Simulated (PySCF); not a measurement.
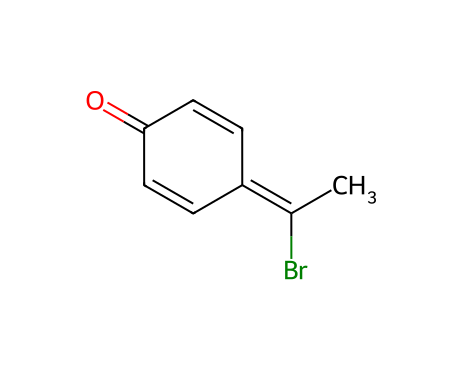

2D structure.

Transcribe the drawing into SMILES.

Answer. CC(Br)=C1C=CC(=O)C=C1

What is the molecular formula?

Answer. C8H7BrO.

An optimisation with GFN2-xTB gave a structure of which point group?

Answer. C1.

The parts below concern this one geometry. Atoms keep their numbers from picture to picture. The geometry was computed by an optimisation with GFN2-xTB. No frequency run is at hand to confirm it as a minimum.

Geometry

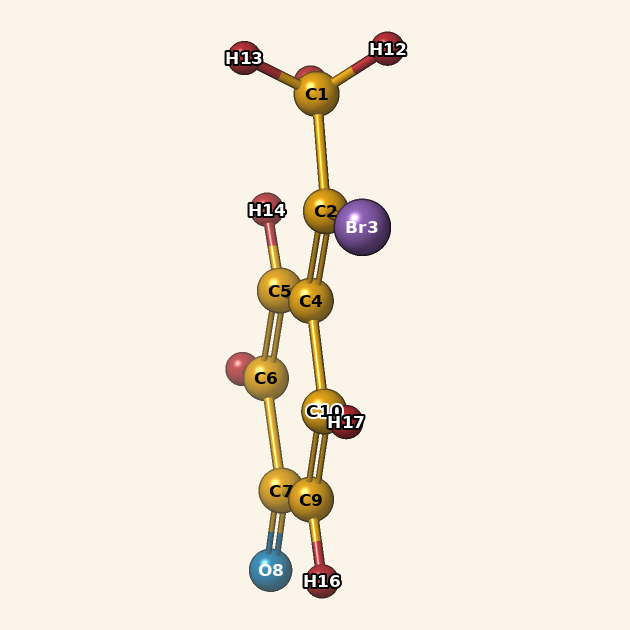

C5 lies behind C4. The molecule seen a little off the C4–C5 bond, C4 in front. Distant atoms are faded towards the background colour. No frequency run is at hand to confirm it as a minimum.

What is the torsion angle C2–C4–C5–C6? The sign is positive where the front bond must turn clockwise to cover the back bond.

Answer. 179°, antiperiplanar (anti).

Quadrupole coupling

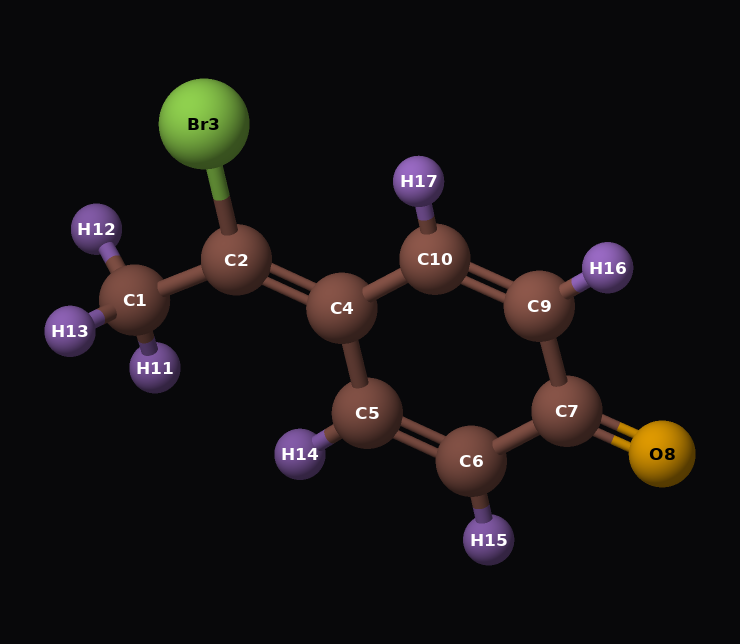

No frequency run is at hand to confirm it as a minimum. Electric field gradients from the ground-state density, PBE0/pcSseg-1 (PySCF 2.14.0), non-relativistic apart from any core potentials.

Give the largest field-gradient component, the quadrupole coupling constant and the asymmetry for 79Br at Br3 (Q = 313 mb), 17O at O8 (Q = −25.6 mb).

| atom | V_zz (a.u.) | e²qQ/h (MHz) | η |
| --- | --- | --- | --- |
| Br3 | 7.561 | 556.1 | 0.15 |
| O8 | −2.028 | 12.20 | 0.36 |

Electronic properties

No frequency run is at hand to confirm it as a minimum. Properties computed with PBE0/pcSseg-1, gas phase (PySCF 2.14.0).

Computed properties:

- dipole moment: 5.05 D
- HOMO energy (Kohn–Sham orbital): −7.01 eV
- LUMO energy (Kohn–Sham orbital): −2.82 eV
- HOMO–LUMO gap: 4.19 eV

Ring current

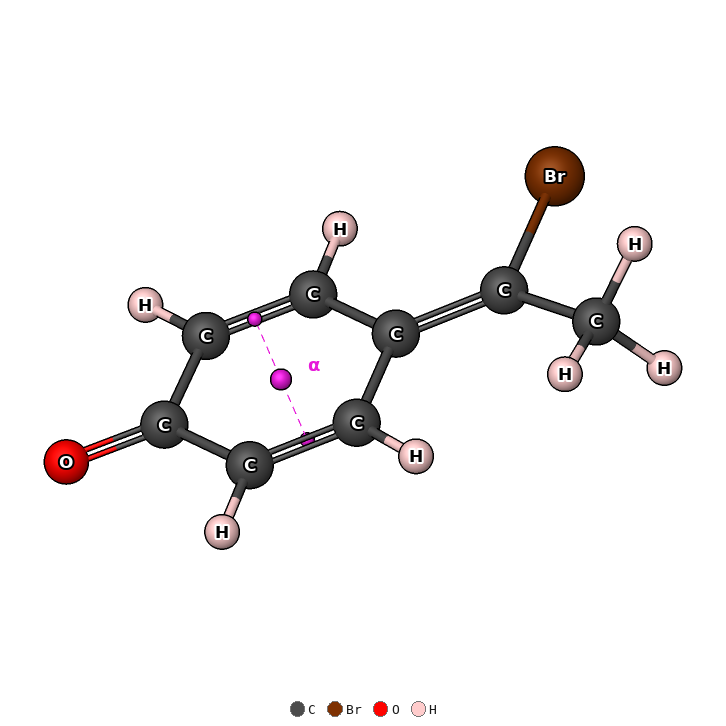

The small points mark where nucleus-independent chemical shifts (NICS) were computed: at the centre of each lettered ring and 1 Å above and below it. No frequency run is at hand to confirm it as a minimum. Level of theory: GIAO PBE0/pcSseg-1 NMR shielding, non-relativistic, gas phase (PySCF 2.14.0).

Give NICS(0), NICS(1) and the out-of-plane component NICS(1)zz for each ring (means of the two sides).

```tsv
ring	members	NICS(0)	NICS(1)	NICS(1)zz
α	C6	3.2	−2.7	−2.6
```

Values in ppm.

What do the values say about the ring currents?

Answer. Ring α: weak, as in a non-aromatic ring. NICS is one index among several.

The geometry is semi-empirical. Around Br such bond lengths and angles can be off by a tenth of an ångström or more and by several degrees, and values that hang on the shape move with them.

Run time: the PBE0/pcSseg-1 NMR shielding run behind this (17 atoms in its input) took 55 s (wall time) on one thread (processor not recorded).
